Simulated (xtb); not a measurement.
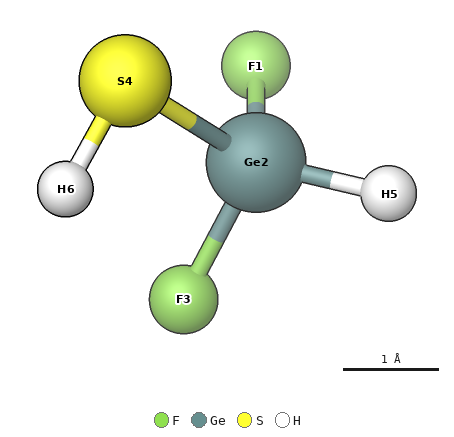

*The structure (ball-and-stick view, seen at a tilt; atoms are numbered from 1 in the order of the input). Sticks mark near contacts.*

Bond lengths as drawn: F–Ge 1.71 to 1.72 Å, Ge–H 1.46 Å, Ge–S 2.15 Å and H–S 1.32 Å.

Run report: GeH2SF2, frequency calculation

- system: GeH2SF2
- method: GFN1-xTB (xtb 6.7.1 later snapshot)

The geometry was optimised with GFN1-xTB.

## Input file (input.xyz)
```
6

F      1.91047200    -0.29945600    -0.38955400
Ge     0.26448600    -0.43811000     0.06103000
F     -0.57751500    -0.54619500    -1.43308400
S     -0.31199500     1.46161000     0.88137600
H      0.10992800    -1.72213800     0.74367900
H     -1.39537600     1.54428900     0.13654300
```

## File input.inp
```
$hess
   sccacc=100
$end
```

Launched with:
```bash
xtb input.xyz --hess --gfn1 -I input.inp > run.log 2> xtb.err
```

## Log
```
* xtb version 6.7.1
   ID    Z sym.   atoms
    1    9 F      1, 3
    2   32 Ge     2
    3   16 S      4
    4    1 H      5, 6

           -------------------------------------------------
          |                Calculation Setup                |
           -------------------------------------------------

          program call               : xtb input.xyz --hess --gfn1 -I input.inp
          coordinate file            : input.xyz
          omp threads                :                     1

########################################################################
[WARNING] Please study the warnings concerning your input carefully
-1- prog_main_parseArguments: The use of '--gfn1' is discouraged, please use '--gfn 1' next time
########################################################################

           -------------------------------------------------
          |                 G F N 1 - x T B                 |
           -------------------------------------------------

      * Hamiltonian:
        H0-scaling (s, p, d)           1.850000    2.250000    2.000000
        zeta-weighting                 0.000000
      * Dispersion:
        s8                             2.400000
        a1                             0.630000
        a2                             5.000000
        s9                             0.000000
      * Repulsion:
        kExp                           1.500000
        rExp                           1.000000
      * Coulomb:
        alpha                          2.000000
        third order                    atomic
        anisotropic                    false
      * Halogen bond correction:
        rad-scale                      1.300000
        damping                        0.440000

          ...................................................
          :                      SETUP                      :
          :.................................................:
          :  # basis functions                  32          :
          :  # atomic orbitals                  30          :
          :  # shells                           14          :
          :  # electrons                        26          :
          :  # halogen bonds                     0          :
          :  max. iterations                   250          :
          :  Hamiltonian                  GFN1-xTB          :
          :  restarted?                      false          :
          :  GBSA solvation                  false          :
          :  PC potential                    false          :
          :  electronic temp.          300.0000000     K    :
          :  accuracy                    1.0000000          :
          :  -> integral cutoff          0.2500000E+02      :
          :  -> integral neglect         0.1000000E-07      :
          :  -> SCF convergence          0.1000000E-05 Eh   :
          :  -> wf. convergence          0.2000000E-04 e    :
          :  Broyden damping             0.4000000          :
          :  net charge                          0          :
          :  unpaired electrons                  0          :
          ...................................................

 iter      E             dE          RMSdq      gap      omega  full diag
   1    -16.8425019 -0.168425E+02  0.483E+00    6.34       0.0  T
   2    -16.8533662 -0.108643E-01  0.271E+00    6.96       1.0  T
   3    -16.8245419  0.288243E-01  0.154E+00    6.25       1.0  T
   4    -16.8447001 -0.201582E-01  0.760E-01    7.04       1.0  T
   5    -16.8559252 -0.112251E-01  0.176E-01    6.77       1.0  T
   6    -16.8562688 -0.343610E-03  0.160E-02    6.81       2.6  T
   7    -16.8562692 -0.360565E-06  0.458E-03    6.81       8.9  T
   8    -16.8562693 -0.949263E-07  0.125E-03    6.81      32.8  T
   9    -16.8562693 -0.132905E-07  0.387E-04    6.81     105.6  T
  10    -16.8562693 -0.214406E-08  0.399E-06    6.81   10231.3  T
  11    -16.8562693 -0.280664E-12  0.841E-07    6.81   48548.4  T

   *** convergence criteria satisfied after 11 iterations ***

         #    Occupation            Energy/Eh            Energy/eV
      -------------------------------------------------------------
         1        2.0000           -0.8906539             -24.2359
       ...           ...                  ...                  ...
         7        2.0000           -0.5250256             -14.2867
         8        2.0000           -0.5214009             -14.1880
         9        2.0000           -0.5072662             -13.8034
        10        2.0000           -0.4997980             -13.6002
        11        2.0000           -0.4960007             -13.4969
        12        2.0000           -0.4731345             -12.8746
        13        2.0000           -0.4573910             -12.4462 (HOMO)
        14                         -0.2071875              -5.6379 (LUMO)
        15                         -0.2021897              -5.5019
        16                         -0.1778715              -4.8401
        17                         -0.1540202              -4.1911
        18                         -0.1433583              -3.9010
       ...                                ...                  ...
        30                          0.5626872              15.3115
      -------------------------------------------------------------
                  HL-Gap            0.2502035 Eh            6.8084 eV
             Fermi-level           -0.3322892 Eh           -9.0421 eV

 SCC (total)                   0 d,  0 h,  0 min,  0.007 sec
 SCC setup                      ...        0 min,  0.000 sec (  1.114%)
 Dispersion                     ...        0 min,  0.000 sec (  0.445%)
 classical contributions        ...        0 min,  0.000 sec (  0.083%)
 integral evaluation            ...        0 min,  0.002 sec ( 22.817%)
 iterations                     ...        0 min,  0.003 sec ( 36.749%)
 molecular gradient             ...        0 min,  0.003 sec ( 37.190%)
 printout                       ...        0 min,  0.000 sec (  1.426%)

         :::::::::::::::::::::::::::::::::::::::::::::::::::::
         ::                     SUMMARY                     ::
         :::::::::::::::::::::::::::::::::::::::::::::::::::::
         :: total energy             -16.818597830143 Eh    ::
         :: gradient norm              0.000057129768 Eh/a0 ::
         :: HOMO-LUMO gap              6.808383662654 eV    ::
         ::.................................................::
         :: SCC energy               -16.856269291600 Eh    ::
         :: -> electrostatic           0.060407968147 Eh    ::
         :: repulsion energy           0.039269508934 Eh    ::
         :: dispersion energy         -0.001598047477 Eh    ::
         :: halogen bond corr.         0.000000000000 Eh    ::
         :: add. restraining           0.000000000000 Eh    ::
         :: total charge               0.000000000000 e     ::
         :::::::::::::::::::::::::::::::::::::::::::::::::::::

           -------------------------------------------------
          |                Numerical Hessian                |
           -------------------------------------------------
step length          :   0.00500
SCC accuracy         : 100.00000
Hessian scale factor :   1.00000
frozen atoms in %    :   0.00000    0
RMS gradient         :   0.00006
estimated CPU  time      0.00 min

writing file <hessian>, containing the non-mass-weighted Hessian matrix in atomic units (Eₕ/Bohr²).

 projected vibrational frequencies (cm⁻¹)
eigval :       -0.00    -0.00    -0.00    -0.00     0.00     0.00
eigval :      107.65   167.98   184.79   203.47   468.02   489.99
eigval :      499.09   625.62   648.67   703.91  2333.52  2635.70
           -------------------------------------------------
          |                Property Printout                |
           -------------------------------------------------

    * Orbital Energies and Occupations

         #    Occupation            Energy/Eh            Energy/eV
      -------------------------------------------------------------
         1        2.0000           -0.8906538             -24.2359
         2        2.0000           -0.8021750             -21.8283
         3        2.0000           -0.7939163             -21.6036
         4        2.0000           -0.6227533             -16.9460
         5        2.0000           -0.5580217             -15.1845
         6        2.0000           -0.5283201             -14.3763
         7        2.0000           -0.5250256             -14.2867
         8        2.0000           -0.5214009             -14.1880
         9        2.0000           -0.5072662             -13.8034
        10        2.0000           -0.4997980             -13.6002
        11        2.0000           -0.4960007             -13.4969
        12        2.0000           -0.4731345             -12.8746
        13        2.0000           -0.4573910             -12.4462 (HOMO)
        14                         -0.2071875              -5.6379 (LUMO)
        15                         -0.2021897              -5.5019
        16                         -0.1778715              -4.8401
        17                         -0.1540202              -4.1911
        18                         -0.1433583              -3.9010
        19                         -0.1225155              -3.3338
        20                         -0.1116499              -3.0381
        21                         -0.0831071              -2.2615
        22                         -0.0791507              -2.1538
        23                         -0.0597041              -1.6246
        24                         -0.0431280              -1.1736
       ...                                ...                  ...
        30                          0.5626872              15.3115
      -------------------------------------------------------------
                  HL-Gap            0.2502035 Eh            6.8084 eV
             Fermi-level           -0.3322892 Eh           -9.0421 eV

  Mulliken/CM5 charges         n(s)   n(p)   n(d)
     1     -0.31584 -0.32620   1.826  5.490  0.000
     2      0.59281  0.53650   1.245  1.478  0.684
     3     -0.32851 -0.33942   1.829  5.499  0.000
     4     -0.12731 -0.19761   1.928  4.211 -0.012
     5      0.00042  0.07408   1.000  0.000  0.000
     6      0.17843  0.25264   0.822  0.000  0.000

Wiberg/Mayer (AO) data.
largest (>0.10) Wiberg bond orders for each atom

 ---------------------------------------------------------------------------
     #   Z sym  total        # sym  WBO       # sym  WBO       # sym  WBO
 ---------------------------------------------------------------------------
     1   9      1.162 --     2      1.028
     2  32      4.268 --     4      1.313     1      1.028     3      1.013
                             5      0.869
     3   9      1.145 --     2      1.013
     4  16      2.384 --     2      1.313     6      0.920
     5   1      1.005 --     2      0.869
     6   1      0.977 --     4      0.920
 ---------------------------------------------------------------------------

Topologies differ in total number of bonds
Writing topology from bond orders to xtbtopo.mol

 dipole moment from electron density (au)
     X       Y       Z
  -0.8947  -0.0754   0.8872  total (Debye):    3.208

           -------------------------------------------------
          |               Frequency Printout                |
           -------------------------------------------------
 projected vibrational frequencies (cm⁻¹)
eigval :       -0.00    -0.00    -0.00    -0.00     0.00     0.00
eigval :      107.65   167.98   184.79   203.47   468.02   489.99
eigval :      499.09   625.62   648.67   703.91  2333.52  2635.70
 reduced masses (amu)
    1:     15.62    2:     21.29    3:     18.62    4:     15.11    5:     16.50    6:     14.34
    7:      1.38    8:      4.86    9:      8.22   10:     14.76   11:     16.53   12:     14.86
   13:     14.42   14:      1.08   15:      1.07   16:      1.08   17:      1.02   18:      1.04
Molecule has no symmetry elements
It seems to be the C1 point group
 IR intensities (km·mol⁻¹)
    1:      0.82    2:      0.19    3:      0.30    4:      2.53    5:      1.96    6:      2.14
    7:     25.49    8:      7.12    9:     25.28   10:     58.27   11:     25.81   12:    145.09
   13:    162.50   14:     25.10   15:     64.05   16:     61.06   17:    304.54   18:    146.96
 Raman intensities (Ä⁴*amu⁻¹)
    1:      0.00    2:      0.00    3:      0.00    4:      0.00    5:      0.00    6:      0.00
    7:      0.00    8:      0.00    9:      0.00   10:      0.00   11:      0.00   12:      0.00
   13:      0.00   14:      0.00   15:      0.00   16:      0.00   17:      0.00   18:      0.00
 output can be read by thermo (or use thermo option).
 writing <g98.out> molden fake output.
 recommended (thermochemical) frequency scaling factor: 1.0
           -------------------------------------------------
          |             Thermodynamic Functions             |
           -------------------------------------------------

c1  symmetry found (for desy threshold:  0.10E+00) used in thermo

          ...................................................
          :                      SETUP                      :
          :.................................................:
          :  # frequencies                          12      :
          :  # imaginary freq.                       0      :
          :  linear?                             false      :
          :  only rotor calc.                    false      :
          :  symmetry                               c1      :
          :  rotational number                       1      :
          :  scaling factor                  1.0000000      :
          :  rotor cutoff                   50.0000000 cm⁻¹ :
          :  imag. cutoff                  -20.0000000 cm⁻¹ :
          :.................................................:

    mode    ω/cm⁻¹     T·S(HO)/kcal·mol⁻¹    T·S(FR)/kcal·mol⁻¹   T·S(vib)
   ------------------------------------------------------------------------
       1    107.65    -0.98711 ( 95.55%)    -0.82907 (  4.45%)    -0.98008
       2    167.98    -0.73284 ( 99.22%)    -0.69737 (  0.78%)    -0.73256
       3    184.79    -0.67961 ( 99.47%)    -0.66913 (  0.53%)    -0.67955
       4    203.47    -0.62656 ( 99.64%)    -0.64062 (  0.36%)    -0.62661
   ------------------------------------------------------------------------

   temp. (K)  partition function   enthalpy   heat capacity  entropy
                                   cal/mol     cal/K/mol   cal/K/mol   J/K/mol
 298.15  VIB   18.6                 2240.815     14.043     13.295
         ROT  0.142E+06              888.727      2.981     26.552
         INT  0.263E+07             3129.543     17.024     39.847
         TR   0.533E+26             1481.212      4.968     40.819
         TOT                        4610.7552    21.9922    80.6662   337.5073

       T/K    H(0)-H(T)+PV         H(T)/Eh          T*S/Eh         G(T)/Eh
   ------------------------------------------------------------------------
    298.15    0.734771E-02    0.280071E-01    0.383271E-01   -0.103200E-01
   ------------------------------------------------------------------------

         :::::::::::::::::::::::::::::::::::::::::::::::::::::
         ::                  THERMODYNAMIC                  ::
         :::::::::::::::::::::::::::::::::::::::::::::::::::::
         :: total free energy         -16.828917874386 Eh   ::
         ::.................................................::
         :: total energy              -16.818597830143 Eh   ::
         :: zero point energy           0.020659358577 Eh   ::
         :: G(RRHO) w/o ZPVE           -0.030979402820 Eh   ::
         :: G(RRHO) contrib.           -0.010320044243 Eh   ::
         :::::::::::::::::::::::::::::::::::::::::::::::::::::

           -------------------------------------------------
          | TOTAL ENERGY              -16.818597830143 Eh   |
          | TOTAL ENTHALPY            -16.790590765430 Eh   |
          | TOTAL FREE ENERGY         -16.828917874386 Eh   |
          | GRADIENT NORM               0.000057140114 Eh/α |
          | HOMO-LUMO GAP               6.808383301533 eV   |
           -------------------------------------------------

------------------------------------------------------------------------
------------------------------------------------------------------------
 total:
 *  cpu-time:     0 d,  0 h,  0 min,  0.195 sec
 * ratio c/w:     1.000 speedup
 SCF:
 *  cpu-time:     0 d,  0 h,  0 min,  0.007 sec
 * ratio c/w:     1.000 speedup
 analytical hessian:
 *  cpu-time:     0 d,  0 h,  0 min,  0.181 sec
 * ratio c/w:     1.000 speedup
```

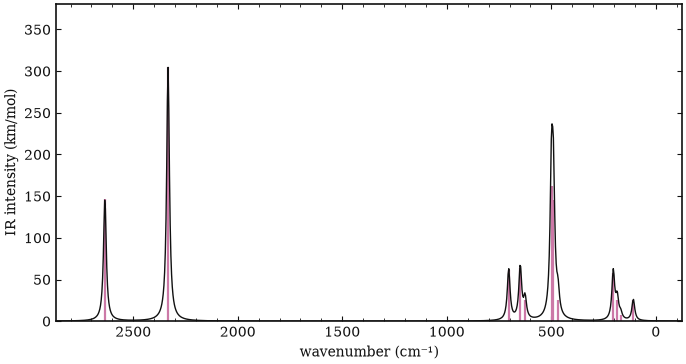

*Harmonic infrared spectrum, unscaled: sticks (degenerate modes added up, dark ones marked on the axis) with a Lorentzian envelope of 16 cm⁻¹ full width, scaled to the tallest stick.*

12 modes from 108 to 2636 cm⁻¹, none imaginary. The strongest line is at 2334 cm⁻¹ (305 km/mol). All modes, in cm⁻¹ (km/mol): 108 (25), 168 (7.1), 185 (25), 203 (58), 468 (26), 490 (145), 499 (163), 626 (25), 649 (64), 704 (61), 2334 (305), 2636 (147).

## Key numbers

```csv
quantity,value
outcome,converged
electrons treated,26
total energy,−16.818598 hartree
dispersion energy,−0.001598 hartree
basis functions,32
HOMO,−12.45 eV
LUMO,−5.64 eV
zero-point energy,0.020659 hartree
dipole moment,3.21 D
"wavenumbers, lowest and highest",108 and 2636 cm⁻¹
hardware,"1 thread of Arm Neoverse N1, 24 GiB of memory available, shared host"
peak memory,0.073 GiB
```

## Notes

Settings chosen away from the usual ones: method = gfn1-xtb; task = frequencies; x = {"hess_scc_accuracy": 100}; geo = {"prev": "A"}. These settings are looser than, or depart from, a standard set-up, so the numbers are not reference values for this system.
